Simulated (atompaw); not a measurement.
# A PAW (atompaw) potential for C, from input to tests

Task: generate the file, and judge it by its logarithmic derivatives, its ghosts and its cutoff.

Method: atompaw 4.2.0.5, PBE, scalar-relativistic.

### 1 The atom and the settings

Typed settings, in words:

```json
{"element": "carbon (C, Z = 6)", "type": "PAW", "frozen core": "[He]", "valence charge": "4", "reference configuration": "2s2 2p1.5 (charge +0.5)", "partial waves": "2s (bound): rc 2.25 bohr; 2s channel at -0.5 Ry: rc 1.30 bohr; 2p (bound): rc 2.25 bohr; 2p channel at -0.35 Ry: rc 2.25 bohr; 3d channel at -0.05 Ry: rc 2.25 bohr; 3d channel at 2.25 Ry: rc 2.25 bohr", "local potential": "troulliermartins scheme with l = 3 at 0.5 Ry, radius 2.10 bohr", "core correction": "smooth core density matched at 1.30 bohr", "augmentation charge": "sinc compensation charge, radius 1.80 bohr; PAW radius 2.25 bohr; waves and projectors: custom polynom2 7 10 vanderbiltortho"}
```

An earlier all-electron run gives the scale for the radii.

All-electron outer shells of the reference configuration (PBE, scalar-relativistic, ld1.x):

```tsv
shell	level (eV)	outermost node (bohr)	outermost maximum (bohr)
1s	-280.20	–	0.17
2s	-19.38	0.38	1.20
2p	-10.72	–	1.16
```

### 2 The generation run

The input, C.input:

```
C 6
GGA-PBE scalarrelativistic loggrid 1500 logderivrange -3 5 201
2 2 0 0 0 0
2 1 1.5
0 0 0
c
v
v
2
2.25 1.80 2.10 1.30
y
-0.5
n
y
-0.35
n
y
-0.05
y
2.25
n
custom polynom2 7 10 vanderbiltortho sinc
3 0.5 troulliermartins
2.25
1.30
2.25
2.25
2.25
2.25
PWSCFOUT
UPFDX 0.0125d0 UPFXMIN -7.d0 UPFZMESH 6.d0
END
```

Started as:

```
$ atompaw < C.input > C.log
```

The output, the file C (summary file):

```text
 Completed calculations for C (AE)

 Exchange-correlation type: GGA, Perdew-Burke-Ernzerhof

 Radial integration grid is logarithmic 
 r0 =   1.2320561E-03 h =   7.3923368E-03   n =      1500 rmax =   8.0000000E+01

 Scalar relativistic calculation

 AEatom converged in  20 iterations
   nz     =   6.00
   delta  =       1.524721196243E-17

 All Electron Orbital energies:         
  n  l      occupancy      energy
  1  0      2.0000000E+00 -2.0594420E+01
  2  0      2.0000000E+00 -1.4241217E+00
  2  1      1.5000000E+00 -7.8794068E-01

 Total energy
   Total                    :      -75.23833734908224

 ---
 Completed calculations for C (SC)

 Exchange-correlation type: GGA, Perdew-Burke-Ernzerhof

 Radial integration grid is logarithmic 
 r0 =   1.2320561E-03 h =   7.3923368E-03   n =      1500 rmax =   8.0000000E+01

 Scalar relativistic calculation

 SCatom converged in   1 iterations
   nz     =   6.00
   delta  =       1.437517148242E-17

 Valence Electron Orbital energies:         
  n  l      occupancy      energy
   2  0      2.0000000E+00 -1.4241217E+00
   2  1      1.5000000E+00 -7.8794068E-01

 Total energy
   Total                    :      -75.23833734858492
   Valence                  :      -17.47450670827634

 PAW parameters: 
       lmax =            2
         rc =    2.2501479262325024     
        irc =         1017
   rc_shape =    1.8023473499308509     
    rc_vloc =    2.1052353353616957     
    rc_core =    1.3015609543487630     
   Vloc: Norm-conserving Troullier-Martins with l= 3;e=   5.0000E-01
   Projector type: improved polynomial pseudization + Vanderbilt ortho.
   Sinc^2 compensation charge shape zeroed at   1.8023E+00

 Number of basis functions     6
 No.   n  nodes  l      Energy         Cp coeff         Occ
  1    2    1    0   -0.1424122E+01 -0.1929874E+02  0.2000000E+01
  2  999    2    0   -0.5000000E+00 -0.4935083E+00  0.0000000E+00
  3    2    0    1   -0.7879407E+00 -0.1403470E+03  0.1500000E+01
  4  999    1    1   -0.3500000E+00 -0.2915068E+01  0.0000000E+00
  5  999    0    2   -0.5000000E-01 -0.3557435E+02  0.0000000E+00
  6  999    1    2    0.2250000E+01 -0.2047169E+01  0.0000000E+00

 Eigenvalues of overlap operator (in the basis of projectors):
    1        5.50362895E-02
    2        9.46250332E-02
    3        8.05426434E-01
    4        1.15037652E+01
    5        1.23747641E+02
    6        6.07048655E+02

 Orbital leakage outside PAW augmentation regions
   orb  is_core?  %out_of_sphere
   1 0    T           0.00
   2 0    F          13.27
   2 1    F          20.03

 Summary of PAW energies
   Total valence energy     :    -17.47451431678128
   Smooth energy            :      3.56606507082444
   One center               :    -21.04057938760572
   Smooth kinetic           :      3.05220864483673
   Vloc energy              :     -0.30692480604443
   Smooth exch-corr         :     -1.84326988509262
   One-center xc            :     -8.01980634978514
```

Wall time 0.64 s (1 thread of Intel Xeon Platinum 8488C, shared host).

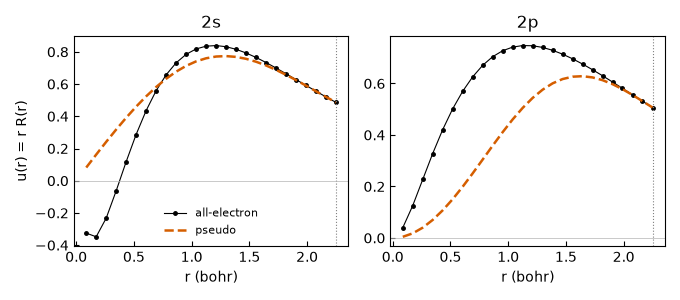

Bound waves of the atom and their pseudo partners (2s, 2p), with the matching radii dotted. The curves join 26 sampled radii.

### 3 Logarithmic derivatives

Taken from the files of the generation run. The phase is arctan(r·u′/u) with u = r·R, unwrapped, with energies in Ry. A pole is an energy at which the radial function vanishes at the test radius. The pseudo phase is shifted by a multiple of π to meet the all-electron one at the reference energy. Levels narrower than the energy grid can be missing from the poles. The last column is the largest difference on the grid between −1 and +1 Ry.

| channel | radius (bohr) | reference (Ry) | poles AE | poles PS | window around the reference with phases within 0.05 rad (Ry) | largest difference near zero (rad) |
| --- | --- | --- | --- | --- | --- | --- |
| s | 2.25 | -1.42 | -0.80 | -0.80 | below 2.2 | 0.001 |
| p | 2.25 | -0.79 | -0.17 | -0.17 | below 2.0 | 0.002 |
| d | 2.25 | -0.05 | 3.75 | 3.75 | the whole range | 0.000 |

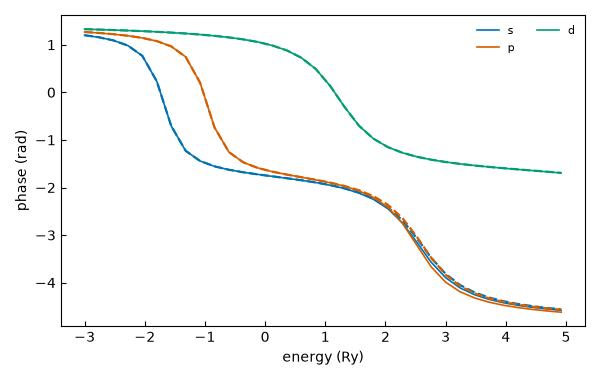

Phases by channel: all-electron solid, pseudo dashed.

### 4 Cutoff and ghost test in a Bessel basis

A separate test, outside the generator: the pseudo-atom's Hamiltonian at the reference potential is diagonalised in spherical Bessel functions j_l(qr) that vanish at 20 bohr, with q² up to the cutoff.

All-electron valence levels (Ry): 2s -1.4241, 2p -0.7879. The lowest levels of each channel (Ry) by cutoff; the last column sums, over occupied levels, occupation times the distance from the level at 400 Ry. A positive value at high cutoff is not a bound level.

```
cutoff (Ry)     s #1     p #1     d #1    f #1  Σ f·Δε (mRy)
          8  -1.4227  -0.7773  -0.0187  0.0408          18.8
         10  -1.4228  -0.7859  -0.0187  0.0408           5.6
         12  -1.4233  -0.7868  -0.0187  0.0408           3.3
         15  -1.4238  -0.7870  -0.0187  0.0408           2.1
         18  -1.4241  -0.7874  -0.0187  0.0408           0.8
         21  -1.4241  -0.7878  -0.0187  0.0408           0.3
         25  -1.4241  -0.7879  -0.0187  0.0408           0.0
        400  -1.4241  -0.7879  -0.0187  0.0408           0.0
```

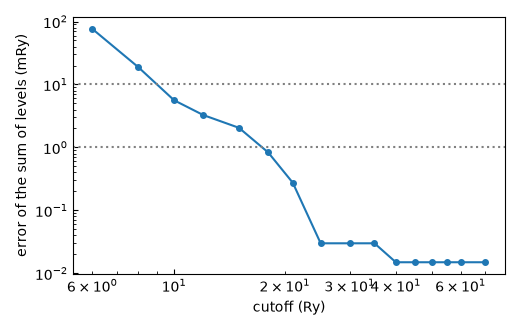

Occupation-weighted error of the valence levels against the cutoff; the dotted lines mark 10 and 1 mRy.

The sum stays within 10 mRy from 10 Ry and within 1 mRy from 18 Ry. The sum leaves out empty levels, which can need more. Ghost test: no level below the all-electron spectrum of its channel (s, p, d, f tested).

### 5 Summary of results

```
                                                quantity             value
               cutoffs for 10 and 1 mRy, occupied levels   10 Ry and 18 Ry
                                            bound ghosts        none found
largest phase difference near zero energy, channels read         0.002 rad
         lowest eigenvalue of the overlap (Bessel basis)         0.505 (s)
        share of valence orbitals outside the PAW sphere  2s 13 %, 2p 20 %
                                                UPF file           written
```

In words: It counts as soft on the atom at that tolerance, with 10 Ry needed at the looser tolerance. The slowest occupied level is 2p: taken alone it needs 15 Ry to come within 1 mRy, against 12 Ry for 2s. It is free of bound ghosts as far as tested. Near zero energy the phases of the channels with partial waves agree within 0.002 rad.
